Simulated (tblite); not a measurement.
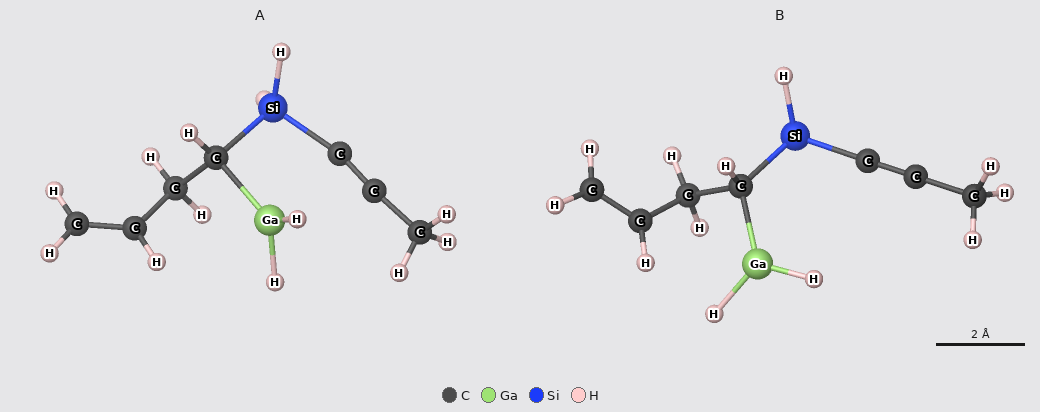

Two geometries of C7H13GaSi, drawn at one scale. One is the start of a relaxation, the other its converged end. A ball-and-stick model, seen at a tilt.

Computed with GFN2-xTB geometry optimisation, gas phase in tblite 0.8.0. 

### Which of the two is the end point?

Structure A is the relaxed one. An H atom moves most after the best rigid fit: 2.01 Å. Largest moves by element: H 2.01 Å, Ga 1.29 Å, C 1.18 Å, Si 0.65 Å. Some distances before and after: C–Ga 4.145 → 2.682 Å, C–Ga 3.542 → 2.605 Å, C–Ga 2.915 → 3.281 Å, Ga–H 1.386 → 1.575 Å. Bond angles that change, for instance: Ga–C–Si 124.6° → 100.5°, Ga–C–H 99.0° → 115.9°, Si–C–C 179.1° → 164.4°. Among other motions, groups turn about C–Si by about 35°. Over 255 geometry steps the energy falls by 29.5 kcal/mol. The run took 4.8 s on 1 thread of Arm Neoverse N1, on a shared host.
